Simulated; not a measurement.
## Nudged elastic band of Si2H5F3 (part 2 of 2)

The same run, continued: Si2H5F3; RHF/6-31G*. The run did not end well. It belongs to a series of runs on one base structure; here: band between the two ends.

Geometry of the input (Å):
```
Si 0.8932  -0.0574  -0.2685
H  1.4543  0.1717  1.0467
F  1.9617  0.2106  -1.3854
F  -0.3277  0.8953  -0.5315
F  0.3931  -1.5361  -0.4199
Si -3.2559  0.0646  1.4589
H  -3.4133  -0.6138  0.1603
H  -4.2907  -0.4141  2.3952
H  -3.3874  1.5224  1.2832
H  -1.9241  -0.2431  2.0185
```

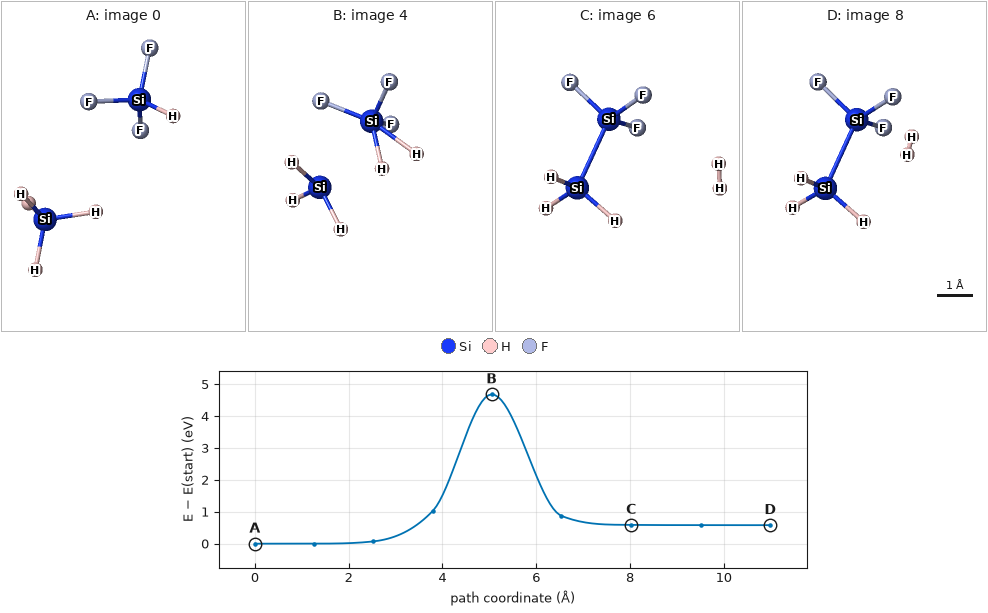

Figure 1. Images of the last band (counted from 0; ball-and-stick, seen at a tilt) above the energy along the path; the line is a cubic interpolation that uses the forces. The highest image is number 4, 4.684 eV above the start and 4.102 eV above the end (the climbing image); the end lies 0.582 eV above the start. The path is 10.99 Å long. The band had not converged after 60 iterations.

```
Unfinished report: {"positions_ang":[[-0.17371016951127263,-0.07379865297830589,0.009041279302545158],[0.2688283496924877,-0.7517091822612739,1.4641698372342595],[0.9145453495922666,1.0416010354706078,0.24376416034734227],[-0.9661505790629803,0.6111932816643392,-1.2014904881615378],[0.2115174818992066,-1.4299826486192992,-0.6940479221326841],[-2.5211871133745913,0.19641029974891588,1.0552534920171617],[-3.3492622676348427,-0.5633200001567517,0.10842509577234413],[-2.784998923778379,-0.2523571115775112,2.437810010105995],[-2.7210800751747937,1.6481118270030755,0.9460569534210937],[-0.7752030626470994,-0.4261488182937972,1.388517592093481]],"unchecked":["starts","cluster_reference","orbital_swaps","neighbouring_geometries","increment"],"mean_field":{"relativity":"none","state":{"energy":{"ev":-23920.779800126256,"hartree":-879.0724435677398},"converged":true,"gradient_ev":0.0000719518390633013,"stability":{"kind":"minimum","curvature_ev":29.88012398953579},"curvature_floor_ev":0.00030000000000000003,"spin_squared":-7.105427357601002e-15},"others":[],"fillings":{"estimated":0,"unestimated":0,"tried":0,"untried":0,"excluded_magnetic_sites":0},"n_dropped_functions":0,"n_trapped_functions":0,"passes":{"evaluations":2,"products":19},"factors":{"origin":"Cholesky decomposition","count":921,"bound_ev":0.000715812020107126},"gradient_stop_ev":0.00009,"reference_kind":"stationary","symmetry":{"irreps":["A"],"axes":[[0.9988832247864101,-0.04270174497586998,-0.020220391101990812],[0.04475688760836939,0.9923095688743548,0.11540598135280385],[0.015136850792469906,-0.11618210058527813,0.9931125793441942]],"occupied":[{"A":30},{"A":30}]},"held":{"pivots":921,"left_out":0,"joined":0},"density_repulsion":{"missed_ev":0.00006111559102349712,"excess_ev":3.156904916711615e-8,"most_excess_ev":0.000162,"are_drawn_again":false,"n_first_factors":921,"energy_change_ev":0.0,"n_dropped_ends":0}},"factors":{"origin":"Cholesky decomposition","count":921,"bound_ev":0.000715812020107126},"n_frozen":0,"n_occupied":[30,30],"n_virtual":[63,63],"reference":{"ev":-23920.779800126256,"hartree":-879.0724435677398},"total":{"ev":-23920.779800126256,"hartree":-879.0724435677398},"forces_ev_per_angstrom":[[-0.004908879633355687,0.015083700650191717,0.014422829125523728],[-0.0019567763350049304,0.0011471617647286416,-0.0004177167278794414],[-0.0014667241222968066,-0.0012569693249539979,-0.000329313792915372],[-0.00024982340062941683,0.0005654549364514912,-0.003541530208260329],[0.0037513463440440186,-0.01481648510569871,-0.008638051780569454],[0.0006078065547436643,0.0004089606261905828,-0.0006844140870248318],[0.0001377639842832043,0.00015907691324826235,0.00011096557751905815],[0.00014898694197553838,-0.000036714862511237936,-0.0004017119269081842],[-0.00028713719567059694,-0.00007861817618291954,0.0002641207987249633],[0.004223436859185386,-0.0011755674213952704,-0.0007851769780080906]],"charge_distribution":{"dipole_moment_e_ang":[-0.4198058604016586,-0.05365853610344388,0.45441675646577173],"mulliken_charges_e":[1.5120802688938504,-0.22306025150348407,-0.4602568756470031,-0.4844073961603872,-0.46009366679420793,0.3809413594631117,-0.09335343944902053,-0.12178348759841029,-0.0933341365473963,0.04326762534295492],"lowdin_charges_e":[0.29599695555248395,-0.128192790876829,-0.13281852057444965,-0.15326122576832546,-0.13236355105349595,0.26679305596831604,-0.05718685046050198,-0.08342088432873185,-0.057172359318400146,0.18162617085987942]},"n_threads":1,"memory_gib":1.7045454550534487,"seconds":{"hamiltonian":2.8761231179999998,"orbitals":0.0,"second_order":0.0,"solver_start":0.0,"cycles":0.0,"cycle":0.0,"perturbative":0.0,"full_ci_increment":0.0,"forces":0.0}}
this run last wrote the band of iteration 60 to [file]; this run last wrote the band within `neb.f_tol` of iteration 30 to [file]
Error: NEB band did not converge after 60 iterations: max|band force component| = 1.10e-1 eV/Å (threshold 3.0e-2), which iteration 30 met ahead of a move of the climbing image (`neb.f_tol`); raise `neb.max_iterations` in a new run, which can start from the last band evaluated (`neb.initial_path`, with `crystal.atoms` and `neb.final_atoms` set to its first and last images), add images, or start from endpoints closer to local minima. Where this run's directory can be resumed (`checkpoint.write`), a resume goes on for up to `neb.max_iterations` more; to start a new run from the last band, take its images' positions from the `neb_iteration` event of iteration 60 (`data.images[].positions_ang`), in the event stream of the run that computed that iteration (not this run's, if it was resumed behind it). With `checkpoint.write`, `steps/00-neb/state/checkpoint.json` in the run directory holds the last saved band, under `neb.evaluated.images[].positions_ang` (a band under a hybrid functional on support functions is neither saved nor resumed: `neb.initial_path` says where its path is): check the last entry of `neb.iterations` there, which is earlier than 60 if that iteration was not saved or its write failed. If the band's step has no `state` directory and holds `state.next`, a write was cut short, and the file is under `state.next` instead (behind a loss of power it can be under `state.prev`)
this run wrote the band of iteration 60 to [file] as well, whether or not its events were kept: a new run's `neb.initial_path` can list its `images[].positions_ang`
a run's events are kept only if it was started with --events-out <file>, and are in that file
```

The last band as extended XYZ (Å, eV, eV/Å)
```
10
Properties=species:S:1:pos:R:3:forces:R:3 image=0 energy=-23925.46419
Si    0.8932   -0.0574   -0.2685   -0.0005   0.0023  -0.0019
H     1.4543    0.1717    1.0467    0.0008   0.0000   0.0004
F     1.9617    0.2106   -1.3854    0.0005  -0.0005  -0.0003
F    -0.3277    0.8953   -0.5315   -0.0007   0.0002   0.0013
F     0.3931   -1.5361   -0.4199    0.0007  -0.0018   0.0008
Si   -3.2559    0.0646    1.4589   -0.0007   0.0011  -0.0007
H    -3.4133   -0.6138    0.1603    0.0001  -0.0003  -0.0005
H    -4.2907   -0.4141    2.3952   -0.0014   0.0000   0.0009
H    -3.3874    1.5224    1.2832    0.0006   0.0001   0.0002
H    -1.9241   -0.2431    2.0185    0.0008  -0.0011   0.0000
10
Properties=species:S:1:pos:R:3:forces:R:3 image=1 energy=-23925.46296
Si    0.8659   -0.1144   -0.3153    0.0056  -0.0022   0.0035
H     1.0265   -0.0852    1.1232    0.0040   0.0019  -0.0023
F     2.0091    0.6957   -1.0207    0.0023  -0.0014  -0.0049
F    -0.5066    0.5206   -0.7401   -0.0035   0.0027  -0.0014
F     0.9038   -1.5860   -0.8572    0.0053  -0.0015  -0.0011
Si   -3.2414    0.1161    1.5093   -0.0023   0.0002   0.0016
H    -3.6530   -0.6148    0.2975   -0.0017   0.0014   0.0000
H    -4.2391   -0.0923    2.5759   -0.0042  -0.0002  -0.0004
H    -3.1271    1.5558    1.2149   -0.0013   0.0001   0.0030
H    -1.9347   -0.3955    1.9701   -0.0041  -0.0011   0.0020
10
Properties=species:S:1:pos:R:3:forces:R:3 image=2 energy=-23925.39232
Si    0.6223   -0.2068   -0.2527    0.0488  -0.0065  -0.0229
H     0.5778   -0.5512    1.1500    0.0349   0.0019  -0.0288
F     1.6576    0.9457   -0.4988    0.0601  -0.0191  -0.0586
F    -0.7681    0.2953   -0.7877    0.0269  -0.0016   0.0094
F     1.0230   -1.4568   -1.1114    0.0741   0.0097  -0.0456
Si   -3.0087    0.1985    1.4446   -0.0499   0.0052   0.0257
H    -3.5274   -0.6506    0.3578   -0.0258   0.0006   0.0220
H    -3.8623    0.0726    2.6380   -0.1006   0.0207   0.0117
H    -2.9543    1.6044    1.0066   -0.0246  -0.0014   0.0234
H    -1.6566   -0.2511    1.8111   -0.0439  -0.0096   0.0636
10
Properties=species:S:1:pos:R:3:forces:R:3 image=3 energy=-23924.44161
Si    0.2756   -0.2071   -0.0786    0.7004  -0.2244  -0.1223
H     0.3711   -0.6762    1.2876    0.1127   0.0434  -0.2841
F     1.2817    0.9948   -0.1265    0.4738   0.0167  -0.3954
F    -0.9627    0.3909   -0.8655   -0.0519  -0.1174   0.4427
F     0.5876   -1.4863   -0.9331    0.4665   0.0218  -0.3640
Si   -2.7225    0.2146    1.2682   -0.2664  -0.0190   0.2777
H    -3.3890   -0.5832    0.2258   -0.0443  -0.0031   0.1070
H    -3.2380   -0.0667    2.6052   -0.5931   0.1052   0.2001
H    -2.7614    1.6476    0.9356   -0.0559  -0.0249   0.0950
H    -1.3392   -0.2282    1.4388   -0.7418   0.2015   0.0433
10
Properties=species:S:1:pos:R:3:forces:R:3 image=4 energy=-23920.77980
Si   -0.1737   -0.0738    0.0090   -0.0049   0.0151   0.0144
H     0.2688   -0.7517    1.4642   -0.0020   0.0011  -0.0004
F     0.9145    1.0416    0.2438   -0.0015  -0.0013  -0.0003
F    -0.9662    0.6112   -1.2015   -0.0003   0.0006  -0.0035
F     0.2115   -1.4300   -0.6940    0.0038  -0.0148  -0.0086
Si   -2.5212    0.1964    1.0553    0.0006   0.0004  -0.0007
H    -3.3493   -0.5633    0.1084    0.0001   0.0002   0.0001
H    -2.7850   -0.2524    2.4378    0.0001   0.0000  -0.0004
H    -2.7211    1.6481    0.9461   -0.0003  -0.0001   0.0003
H    -0.7752   -0.4261    1.3885    0.0042  -0.0012  -0.0008
10
Properties=species:S:1:pos:R:3:forces:R:3 image=5 energy=-23924.58950
Si   -0.4966    0.1335   -0.3061   -0.1481   0.0764  -0.1557
H     0.4376   -0.8408    2.0619    0.0726  -0.0893   0.2251
F     0.6489    1.0542    0.2726   -0.1017  -0.0291   0.0012
F    -0.8008    0.6698   -1.7572    0.0578   0.0675  -0.2292
F     0.1281   -1.3051   -0.4934   -0.0810   0.0585   0.0371
Si   -2.5501    0.2242    0.8105   -0.0072   0.0287  -0.0854
H    -3.4711   -0.6225    0.0334   -0.0725   0.0263  -0.0169
H    -2.5452   -0.2296    2.2129    0.1252  -0.0015  -0.0786
H    -2.9766    1.6330    0.7613   -0.0734   0.0173  -0.0195
H    -0.2708   -0.7167    2.1615    0.2283  -0.1549   0.3219
10
Properties=species:S:1:pos:R:3:forces:R:3 image=6 energy=-23924.87442
Si   -0.6229    0.0858   -0.5207    0.0009  -0.0013   0.0000
H     0.7455   -0.3824    2.7392    0.0061   0.0041   0.0067
F     0.4646    1.0003    0.1673   -0.0035   0.0005  -0.0004
F    -0.7076    0.5403   -2.0296    0.0003   0.0008  -0.0042
F    -0.0469   -1.3832   -0.5204   -0.0046  -0.0005  -0.0035
Si   -2.6910    0.2239    0.5416   -0.0027   0.0013  -0.0049
H    -3.6446   -0.6553   -0.1576   -0.0036   0.0016  -0.0029
H    -2.5485   -0.2042    1.9437   -0.0002  -0.0010  -0.0023
H    -3.1614    1.6193    0.4876   -0.0021   0.0010  -0.0008
H     0.3163   -0.8445    3.1064    0.0093  -0.0066   0.0123
10
Properties=species:S:1:pos:R:3:forces:R:3 image=7 energy=-23924.88188
Si   -0.6278   -0.1139   -0.6529   -0.0006  -0.0010  -0.0004
H     0.6429    0.1952    3.0419    0.0012   0.0001   0.0007
F     0.5552    0.5253    0.1748   -0.0004  -0.0005   0.0005
F    -0.6462    0.6140   -2.0530    0.0002   0.0007   0.0006
F    -0.2303   -1.6165   -0.9260    0.0000  -0.0004  -0.0003
Si   -2.6700    0.0664    0.4518   -0.0008   0.0004  -0.0007
H    -3.7228   -0.5273   -0.3911   -0.0003   0.0003  -0.0013
H    -2.5883   -0.6523    1.7351   -0.0009  -0.0006  -0.0008
H    -2.9605    1.4913    0.6896   -0.0007  -0.0001   0.0001
H     0.3512    0.0177    3.6872    0.0023   0.0011   0.0015
10
Properties=species:S:1:pos:R:3:forces:R:3 image=8 energy=-23924.88222
Si   -0.6063   -0.2676   -0.7056    0.0140   0.0009   0.0011
H     0.4792    0.6181    3.0592    0.0019  -0.0008  -0.0041
F     0.6748   -0.0694    0.1964   -0.0079  -0.0031  -0.0074
F    -0.5178    0.8038   -1.8610    0.0044  -0.0036  -0.0024
F    -0.4659   -1.6848   -1.3867   -0.0055   0.0181   0.0111
Si   -2.5788   -0.0696    0.5162    0.0151  -0.0139  -0.0150
H    -3.7210   -0.2724   -0.3926   -0.0053   0.0015   0.0086
H    -2.5871   -1.0944    1.5747   -0.0126   0.0050   0.0043
H    -2.6404    1.2764    1.1122   -0.0049  -0.0045   0.0010
H     0.0666    0.7600    3.6446    0.0009   0.0004   0.0029
```

Outcome

```tsv
quantity	value
outcome	not converged
highest image above the start (band not converged)	4.684 eV
highest image above the end	4.102 eV
wall time	21 min
peak memory	0.2 GiB
```

The run did not converge: “NEB band did not converge after 60 iterations: max|band force component| = 1.10e-1 eV/Å (threshold 3.0e-2), which iteration 30 met ahead of a move of the climbing image (`neb.f_tol`) …” Its last values aren't those of a finished run.

Hardware used: one thread of Arm Neoverse N1. The host was shared, and the program was a development build.
